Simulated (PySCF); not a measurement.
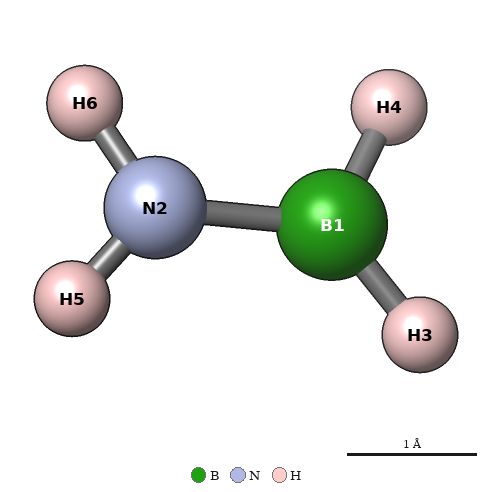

Orthographic view with a scale bar. Geometry: a distorted geometry made from a computed GFN2-xTB structure, not a minimum.

Reconstruct the coordinates (Å) as seen: x to the right, y up, z towards the viewer, origin at the mean of the atomic positions.

```xyz
6
BH4N
B    0.70  -0.09  -0.05
N   -0.68   0.04   0.25
H    1.39  -0.95  -0.03
H    1.15   0.82  -0.58
H   -1.33  -0.67   0.37
H   -1.23   0.85   0.03
```

The PBE0/pcSseg-1 NMR shielding run behind this (6 atoms in its input) took 2 s of wall time on one thread (processor not recorded).
